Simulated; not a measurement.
# C₂H₈AlB (SMILES CB[CH2][AlH2]): what the fields show

The calculation's input:

```
crystal:
  periodic: [false, false, false]
  atoms:
    - {symbol: C, position_ang: [-0.791557, 1.530786, -0.453572]}
    - {symbol: B, position_ang: [-0.188107, 0.612694, 0.662286]}
    - {symbol: C, position_ang: [1.030079, -0.278039, 0.452487]}
    - {symbol: Al, position_ang: [0.308947, -1.986419, -0.220179]}
    - {symbol: H, position_ang: [-0.293979, 1.468270, -1.424438]}
    - {symbol: H, position_ang: [-1.862406, 1.343371, -0.593821]}
    - {symbol: H, position_ang: [-0.735343, 2.573202, -0.113121]}
    - {symbol: H, position_ang: [-0.761249, 0.563737, 1.722423]}
    - {symbol: H, position_ang: [1.699090, 0.033884, -0.358631]}
    - {symbol: H, position_ang: [1.574575, -0.567174, 1.355600]}
    - {symbol: H, position_ang: [-0.046179, -2.131318, -1.759115]}
    - {symbol: H, position_ang: [0.143130, -3.218196, 0.764080]}
basis:
  gaussian: {orbitals: def2-TZVPP}
hamiltonian: {xc: pbe0, dispersion: d4}
output: {orbitals: {seedname: orbitals}}
```

Command:

```sh
dft run in.yaml --threads 2 --pin off --events-out ev --progress --plain --max-ram 4352MiB
```

Geometry: PBE0-D4/def2-TZVP.

The calculation used an electronic-structure code, RKS PBE0-D4/def2-TZVPP.

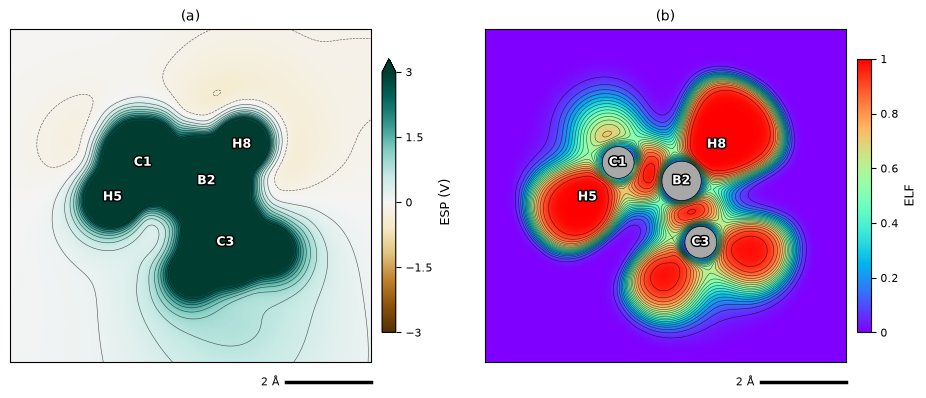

Figure 1. (a) molecular electrostatic potential; (b) ELF on the plane of atoms C1, B2 and C3. Grey discs cover the atomic cores in the ELF map.

**What does the map show?**

- Atoms in the plane: C, B and H.
- C–B (1.52 Å): the ELF peaks at about 0.95 between the atoms: a covalent bond.
- C–H (1.09 Å): the ELF climbs to about 1 towards the hydrogen, as it does in any bond to H; a covalent bond by its length.
- C–B (1.57 Å): the ELF peaks at about 0.95 between the atoms; localised, covalent bonding.
- B–H (1.21 Å): the ELF climbs to about 1 towards the hydrogen; a covalent bond by its length.
- In this plane, outside the dense part of the molecule, the potential is most negative (−0.4 V) near H8.

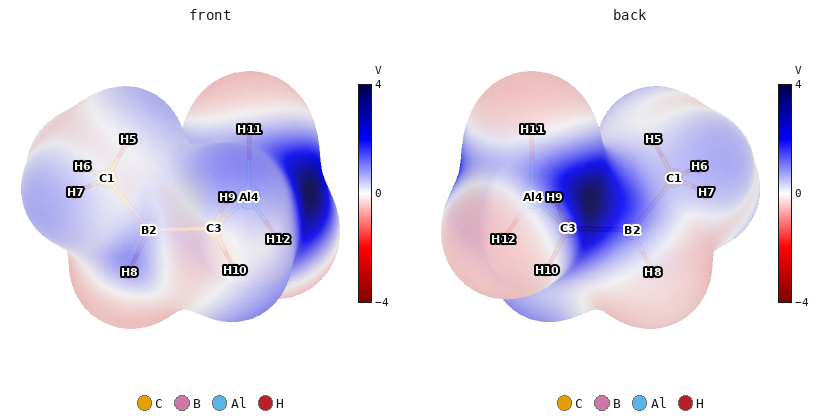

Figure 2. The molecular electrostatic potential painted on the density surface at 0.002 e/bohr³, seen from the front and from behind; the colour scale runs from red (negative) to blue (positive).

**Where is the surface potential most negative and most positive?**

The most negative region (about −0.4 V) lies over H8, H11 and H12, the most positive (about +3.9 V) over Al4.

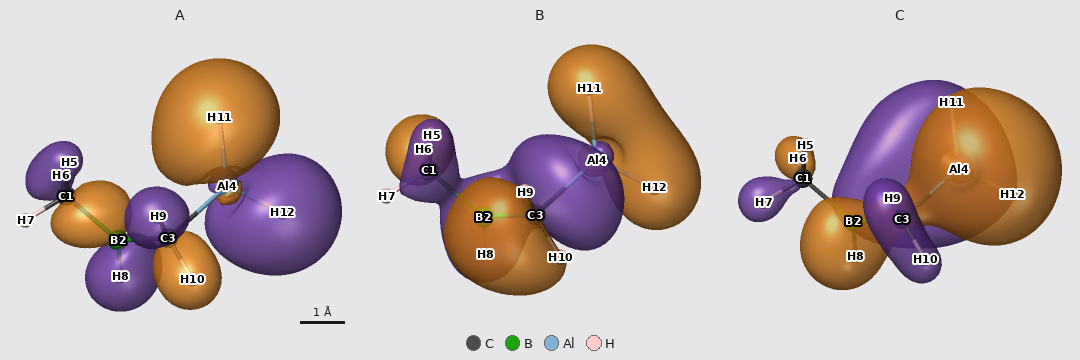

Figure 3. Three frontier orbitals at ±0.06 Å⁻³ᐟ² (orange and purple are the two phases), in no order.

**Order the three orbitals by energy and name them.**

A is the HOMO−1 (−8.46 eV). Its weight (Hirshfeld) is mainly on Al4 (about 30 %), H12 (about 25 %) and H11 (about 25 %). B is the HOMO (−8.07 eV). Its weight (Hirshfeld) is mainly on C3 (about 40 %), Al4 (about 20 %), B2 (about 15 %) and H12 (about 5 %). C is the LUMO (−1.78 eV). It lies mainly on Al4 (about 60 %), B2 (about 15 %) and C3 (about 5 %).

**What is the HOMO–LUMO gap?**

6.29 eV between the orbital energies.

Cost: the PBE0-D4/def2-TZVPP single point behind this (12 atoms in its input) took 3.4 s (wall time) on 2 threads of AMD EPYC 7B13. The host was shared, and the program was a development build.
